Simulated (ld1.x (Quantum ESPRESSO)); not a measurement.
**Pseudopotential generation for tungsten: PAW, PBE**

Task: generate the file, and judge it by its errors in other configurations, its logarithmic derivatives, its ghosts and its cutoff.

Program: ld1.x (Quantum ESPRESSO) 7.5. Reference atom: PBE, fully relativistic, spherical and spin-unpolarised. All values are calculated.

## Step 1: Starting point

The settings as typed:

```json
{"element": "tungsten (W, Z = 74)", "type": "PAW", "frozen core": "[Kr] 4d10 4f14 5s2", "valence charge": "12", "reference configuration": "5p6 5d4 6s2 6p0", "partial waves": "6s (bound): rcut 2.40, rcutus 2.85 bohr; 6s channel at 3.35 Ry: rcut 2.40, rcutus 2.85 bohr; 5p (bound): rcut 1.85, rcutus 2.15 bohr; 6p (bound, empty): rcut 1.85, rcutus 2.15 bohr; 5d (bound): rcut 1.75, rcutus 2.25 bohr; 5d channel at 1.25 Ry: rcut 1.75, rcutus 2.25 bohr", "local potential": "all-electron potential smoothed inside 1.65 bohr (lloc = -1)", "core correction": "a·sin(br)/r model core, default radius (core density twice the valence density)", "augmentation charge": "PSQ, inside the norm-conserving radii"}
```

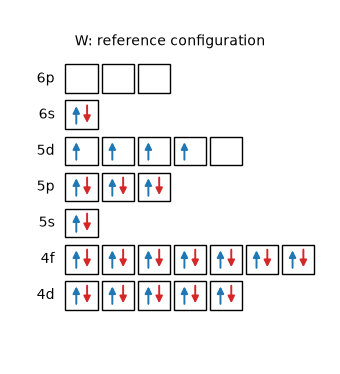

The outer shells as boxes. The arrows follow Hund's rule for the drawing; the calculation itself is spin-unpolarised.

## Step 2: The generation run

W.in reads:

```
 &input
   title='W', zed=74., rel=2, dft='PBE', iswitch=3,
   config='[Xe] 4f14 5d4 6s2 6p0', rel_dist='average',
   nld=5, rlderiv=3.10, eminld=-5.0, emaxld=5.0, deld=0.02
 /
 &inputp
   pseudotype=3, lpaw=.true., tm=.true., lloc=-1, rcloc=1.65,
   nlcc=.true.,
   which_augfun='PSQ', rmatch_augfun_nc=.true.,
   file_pseudopw='W.UPF', file_wfcaegen='ae.wfc', file_wfcncgen='nc.wfc', file_beta='beta', file_chi='chi', file_wfcusgen='us.wfc'
 /
6
6S  1  0   2.00   0.00  2.40  2.85  0.0
6S  1  0   0.00   3.35  2.40  2.85  0.0
5P  2  1   6.00   0.00  1.85  2.15  0.0
6P  3  1   0.00   0.00  1.85  2.15  0.0
5D  3  2   4.00   0.00  1.75  2.25  0.0
5D  3  2   0.00   1.25  1.75  2.25  0.0
 &test
   configts(1)='5p6 5d4 6s2 6p0'
 /
```

Launch:

```console
$ ld1.x < W.in > W.out
```

Output in W.out (without the banner and most projector matrices):

```text
     Program LD1 v.7.5
     --------------------------- All-electron run ----------------------------

     W
     dirac relativistic calculation

     atomic number is 74.00
     dft =PBE   lsd =0 sic =0 latt =0  beta=0.20 tr2=1.0E-14
     Exchange-correlation= PBE
                           (   1   4   3   4   0   0   0)
     mesh =1273 r(mesh) =  99.08072 a.u. xmin = -7.00 dx = 0.01250
     1 Ry =  13.60569312 eV, c = 137.03599908

     n l j   nl                  e(Ry)          e(Ha)          e(eV)
     Spin orbit split results
     1 0 0.5 1S 1( 2.00)     -5100.8017     -2550.4009    -69399.9427
     2 0 0.5 2S 1( 2.00)      -879.7651      -439.8826    -11969.8144
     2 1 0.5 2P 1( 2.00)      -841.2002      -420.6001    -11445.1117
     2 1 1.5 2P 1( 4.00)      -741.7647      -370.8824    -10092.2234
     3 0 0.5 3S 1( 2.00)      -202.6008      -101.3004     -2756.5241
     3 1 0.5 3P 1( 2.00)      -185.4475       -92.7237     -2523.1415
     3 1 1.5 3P 1( 4.00)      -163.9455       -81.9728     -2230.5925
     4 0 0.5 4S 1( 2.00)       -41.7946       -20.8973      -568.6447
     4 1 0.5 4P 1( 2.00)       -34.6838       -17.3419      -471.8969
     4 1 1.5 4P 1( 4.00)       -29.7013       -14.8506      -404.1067
     3 2 1.5 3D 1( 4.00)      -135.1075       -67.5538     -1838.2313
     3 2 2.5 3D 1( 6.00)      -130.4323       -65.2162     -1774.6219
     5 0 0.5 5S 1( 2.00)        -5.7982        -2.8991       -78.8892
     5 1 0.5 5P 1( 2.00)        -3.6952        -1.8476       -50.2752
     5 1 1.5 5P 1( 4.00)        -2.9735        -1.4867       -40.4561
     4 2 1.5 4D 1( 4.00)       -18.0344        -9.0172      -245.3702
     4 2 2.5 4D 1( 6.00)       -17.1165        -8.5582      -232.8817
     4 3 2.5 4F 1( 6.00)        -2.5255        -1.2627       -34.3611
     4 3 3.5 4F 1( 8.00)        -2.3611        -1.1805       -32.1238
     5 2 1.5 5D 1( 1.60)        -0.3623        -0.1811        -4.9290
     5 2 2.5 5D 1( 2.40)        -0.3088        -0.1544        -4.2009
     6 0 0.5 6S 1( 2.00)        -0.4202        -0.2101        -5.7174
     6 1 0.5 6P 1( 0.00)        -0.1264        -0.0632        -1.7193
     6 1 1.5 6P 1( 0.00)        -0.0912        -0.0456        -1.2412
     Averaged results
     1 0     1S 1( 2.00)     -5100.8017     -2550.4009    -69399.9427
     2 0     2S 1( 2.00)      -879.7651      -439.8826    -11969.8144
     2 1     2P 1( 6.00)      -774.9099      -387.4549    -10543.1862
     3 0     3S 1( 2.00)      -202.6008      -101.3004     -2756.5241
     3 1     3P 1( 6.00)      -171.1128       -85.5564     -2328.1088
     4 0     4S 1( 2.00)       -41.7946       -20.8973      -568.6447
     4 1     4P 1( 6.00)       -31.3621       -15.6811      -426.7034
     3 2     3D 1(10.00)      -132.3024       -66.1512     -1800.0657
     5 0     5S 1( 2.00)        -5.7982        -2.8991       -78.8892
     5 1     5P 1( 6.00)        -3.2140        -1.6070       -43.7291
     4 2     4D 1(10.00)       -17.4836        -8.7418      -237.8771
     4 3     4F 1(14.00)        -2.4315        -1.2158       -33.0826
     5 2     5D 1( 4.00)        -0.3302        -0.1651        -4.4922
     6 0     6S 1( 2.00)        -0.4202        -0.2101        -5.7174
     6 1     6P 1( 0.00)        -0.1029        -0.0515        -1.4006

     final scf error:  5.5E-15 reached in  32 iterations

     Etot =  -32331.759348 Ry,  -16165.879674 Ha, -439895.995814 eV

     Ekin =   36436.240513 Ry,   18218.120256 Ha,  495740.306971 eV
     Encl =  -80770.844648 Ry,  -40385.422324 Ha,-1098943.325572 eV
     Eh   =   12653.001921 Ry,    6326.500961 Ha,  172152.861228 eV
     Exc  =    -650.157134 Ry,    -325.078567 Ha,   -8845.838442 eV

     normalization and overlap integrals

     s(1S/1S) =  1.000000  <r> =   0.0183  <r2> =    0.0005  r(max) =   0.0115
     s(2S/2S) =  1.000000  <r> =   0.0769  <r2> =    0.0071  r(max) =   0.0661
     s(2P/2P) =  1.000000  <r> =   0.0637  <r2> =    0.0050  r(max) =   0.0496
     s(2P/2P) =  1.000000  <r> =   0.0716  <r2> =    0.0062  r(max) =   0.0555
     s(3S/3S) =  1.000000  <r> =   0.2005  <r2> =    0.0461  r(max) =   0.1865
     s(3P/3P) =  1.000000  <r> =   0.1906  <r2> =    0.0423  r(max) =   0.1731
     s(3P/3P) =  1.000000  <r> =   0.2053  <r2> =    0.0489  r(max) =   0.1865
     s(4S/4S) =  1.000000  <r> =   0.4494  <r2> =    0.2282  r(max) =   0.4204
     s(4P/4P) =  1.000000  <r> =   0.4546  <r2> =    0.2355  r(max) =   0.4204
     s(4P/4P) =  1.000000  <r> =   0.4878  <r2> =    0.2709  r(max) =   0.4531
     s(3D/3D) =  1.000000  <r> =   0.1797  <r2> =    0.0379  r(max) =   0.1471
     s(3D/3D) =  1.000000  <r> =   0.1842  <r2> =    0.0397  r(max) =   0.1508
     s(5S/5S) =  1.000000  <r> =   1.0679  <r2> =    1.2822  r(max) =   0.9593
     s(5P/5P) =  1.000000  <r> =   1.1774  <r2> =    1.5722  r(max) =   1.0340
     s(5P/5P) =  1.000000  <r> =   1.2821  <r2> =    1.8669  r(max) =   1.1145
     s(4D/4D) =  1.000000  <r> =   0.5048  <r2> =    0.2955  r(max) =   0.4475
     s(4D/4D) =  1.000000  <r> =   0.5162  <r2> =    0.3089  r(max) =   0.4588
     s(4F/4F) =  1.000000  <r> =   0.6029  <r2> =    0.4567  r(max) =   0.4257
     s(4F/4F) =  1.000000  <r> =   0.6126  <r2> =    0.4724  r(max) =   0.4310
     s(5D/5D) =  1.000000  <r> =   2.0181  <r2> =    4.9811  r(max) =   1.4673
     s(5D/5D) =  1.000000  <r> =   2.1177  <r2> =    5.5183  r(max) =   1.5234
     s(6S/6S) =  1.000000  <r> =   3.1772  <r2> =   11.5434  r(max) =   2.6736
     s(6P/6P) =  1.000000  <r> =   4.4492  <r2> =   23.2662  r(max) =   3.4762
     s(6P/6P) =  1.000000  <r> =   5.0083  <r2> =   29.5474  r(max) =   3.8901

     ------------------------ End of All-electron run ------------------------

     --------------------- Generating PAW atomic setup --------------------

      Generating local potential from pseudized AE potential:
      Matching radius rcloc =   1.6500

      Local pseudo, rcloc= 1.642 Estimated cut-off energy=     9.34 Ry

      Computing core charge for nlcc:

       r > 0.92 : true rho core
       r < 0.92 : rho core = a sin(br)/r    a=  26.51  b=   2.81

      Integrated core pseudo-charge :  12.84

     Fully relativistic calculation: |psi|^2

     Wfc 6S LC norm =  0.99995219 SC norm =  0.00004588 missing  0.00000193
     Speed at rcutus      0.430 a.u.,  v/c =  0.003136,  (v/c)^2 =  0.00000984

     Wfc 5P LC norm =  0.99965009 SC norm =  0.00034990 missing  0.00000001
     Speed at rcutus      0.398 a.u.,  v/c =  0.002906,  (v/c)^2 = -0.00000844

     Wfc 5P LC norm =  0.99970183 SC norm =  0.00029814 missing  0.00000003
     Speed at rcutus      0.409 a.u.,  v/c =  0.002982,  (v/c)^2 = -0.00000889

     Wfc 6P LC norm =  0.99997699 SC norm =  0.00002286 missing  0.00000015
     Speed at rcutus      0.415 a.u.,  v/c =  0.003031,  (v/c)^2 =  0.00000919

     Wfc 6P LC norm =  0.99998207 SC norm =  0.00001516 missing  0.00000276
     Speed at rcutus      0.303 a.u.,  v/c =  0.002211,  (v/c)^2 =  0.00000489

     Wfc 5D LC norm =  0.99987288 SC norm =  0.00012710 missing  0.00000002
     Speed at rcutus      0.625 a.u.,  v/c =  0.004559,  (v/c)^2 =  0.00002078

     Wfc 5D LC norm =  0.99988358 SC norm =  0.00011458 missing  0.00000184
     Speed at rcutus      0.649 a.u.,  v/c =  0.004737,  (v/c)^2 =  0.00002244
      Wfc-us  6S rcutus= 2.846  Estimated cut-off energy=     5.62 Ry
      Wfc-us  6S rcutus= 2.846  Estimated cut-off energy=    13.19 Ry
      Wfc-us  5P rcutus= 2.162  Estimated cut-off energy=    18.84 Ry
      Wfc-us  5P rcutus= 2.162  Estimated cut-off energy=    18.51 Ry
      Wfc-us  6P rcutus= 2.162  Estimated cut-off energy=    35.26 Ry
      Wfc-us  6P rcutus= 2.162  Estimated cut-off energy=    34.50 Ry
      Wfc-us  5D rcutus= 2.273  Estimated cut-off energy=    22.37 Ry
      Wfc-us  5D rcutus= 2.273  Estimated cut-off energy=    22.28 Ry
      Wfc-us  5D rcutus= 2.273  Estimated cut-off energy=    37.19 Ry
      Wfc-us  5D rcutus= 2.273  Estimated cut-off energy=    35.93 Ry

     Required augmentation: PSQ   radius:    2.850000

     Q pseudized with Bessel functions
     Expected ecutrho=     134.0927 due to l1=  2   l2=  2

     Estimated PAW energy = -724.587242 Ryd

     The PAW screened D coefficients
     1.46454     0.77824     0.00000     0.00000     0.00000     0.00000
     0.00000     0.00000     0.00000     0.00000
     0.77824     0.80401     0.00000     0.00000     0.00000     0.00000
     0.00000     0.00000     0.00000     0.00000
     0.00000     0.00000    -1.25438     0.00000     1.42917     0.00000
     0.00000     0.00000     0.00000     0.00000
     0.00000     0.00000     0.00000     0.00386     0.00000     1.16276
     0.00000     0.00000     0.00000     0.00000
     0.00000     0.00000     1.42917     0.00000     0.94866     0.00000
     0.00000     0.00000     0.00000     0.00000
     0.00000     0.00000     0.00000     1.16276     0.00000     0.58028
     0.00000     0.00000     0.00000     0.00000
     0.00000     0.00000     0.00000     0.00000     0.00000     0.00000
    -0.02200     0.00000     0.19630     0.00000
     0.00000     0.00000     0.00000     0.00000     0.00000     0.00000
     0.00000     0.02980     0.00000     0.18359
     0.00000     0.00000     0.00000     0.00000     0.00000     0.00000
     0.19630     0.00000     0.11466     0.00000
     0.00000     0.00000     0.00000     0.00000     0.00000     0.00000
     0.00000     0.18359     0.00000     0.15571

     The PAW descreened D coefficients (US)
     0.76692     0.03915     0.00000     0.00000     0.00000     0.00000
     0.00000     0.00000     0.00000     0.00000
     0.03915     2.36098     0.00000     0.00000     0.00000     0.00000
     0.00000     0.00000     0.00000     0.00000
     0.00000     0.00000     3.60190     0.00000    -0.52363     0.00000
     0.00000     0.00000     0.00000     0.00000
     0.00000     0.00000     0.00000     2.50510     0.00000    -0.31311
     0.00000     0.00000     0.00000     0.00000
     0.00000     0.00000    -0.52363     0.00000    -2.83061     0.00000
     0.00000     0.00000     0.00000     0.00000
     0.00000     0.00000     0.00000    -0.31311     0.00000    -1.33687
     0.00000     0.00000     0.00000     0.00000
     0.00000     0.00000     0.00000     0.00000     0.00000     0.00000
     0.89767     0.00000     0.87253     0.00000
     0.00000     0.00000     0.00000     0.00000     0.00000     0.00000
     0.00000     0.69365     0.00000     0.82301
     0.00000     0.00000     0.00000     0.00000     0.00000     0.00000
     0.87253     0.00000     0.15617     0.00000
     0.00000     0.00000     0.00000     0.00000     0.00000     0.00000
     0.00000     0.82301     0.00000     0.37515

     ------------------- End of pseudopotential generation -------------------

     [... the all-electron block is printed once more ...]


     Computing logarithmic derivative in   3.08701
     Computing logarithmic derivative in   3.08701
     Computing the partial wave expansion
     R is outside the sphere for l=    0 j= 0.50
     R is outside the sphere for l=    0 j= 0.50
     R is outside the sphere for l=    1 j= 0.50
     R is outside the sphere for l=    1 j= 0.50
     R is outside the sphere for l=    1 j= 1.50
     R is outside the sphere for l=    1 j= 1.50
     R is outside the sphere for l=    2 j= 1.50
     R is outside the sphere for l=    2 j= 1.50
     R is outside the sphere for l=    2 j= 2.50
     R is outside the sphere for l=    2 j= 2.50

     ---------------------- Testing the pseudopotential ----------------------

     W
     dirac relativistic calculation

     atomic number is 74.00   valence charge is 12.00
     dft = SLA  PW   PBX  PBC   lsd =0 sic =0 latt =0  beta=0.20 tr2=1.0E-14
     mesh =1273 r(mesh) =  99.08072 xmin = -7.00 dx = 0.01250

     n l  j  nl             e AE (Ry)       e PS (Ry)    De AE-PS (Ry)
     2 1 0.5 5P   1( 2.00)       -3.69516       -3.69516       -0.00000
     2 1 1.5 5P   1( 4.00)       -2.97347       -2.97347       -0.00000
     3 2 1.5 5D   1( 1.60)       -0.36228       -0.36228       -0.00000
     3 2 2.5 5D   1( 2.40)       -0.30876       -0.30876        0.00000
     1 0 0.5 6S   1( 2.00)       -0.42022       -0.42022        0.00000
     3 1 0.5 6P   1( 0.00)       -0.12637       -0.12637       -0.00000
     3 1 1.5 6P   1( 0.00)       -0.09123       -0.09123       -0.00000

     eps = 1.3E-15  iter =  3

     Etot =  -32331.759348 Ry,  -16165.879674 Ha, -439895.995814 eV
     Etotps =  -724.587244 Ry,    -362.293622 Ha,   -9858.511677 eV

     Ekin =     194.475780 Ry,      97.237890 Ha,    2645.977785 eV
     Encl =    -342.653109 Ry,    -171.326555 Ha,   -4662.033050 eV
     Ehrt =      73.747227 Ry,      36.873613 Ha,    1003.382135 eV
     Ecxc =    -650.157141 Ry,    -325.078571 Ha,   -8845.838547 eV
     (Ecc =     -26.219185 Ry,     -13.109593 Ha,    -356.730186 eV)

     ---------------------- End of pseudopotential test ----------------------
```

Wall time 2.5 s (1 thread, shared host). (Generation and the later configuration tests together.)

(Part 1 of 2 ends here.)
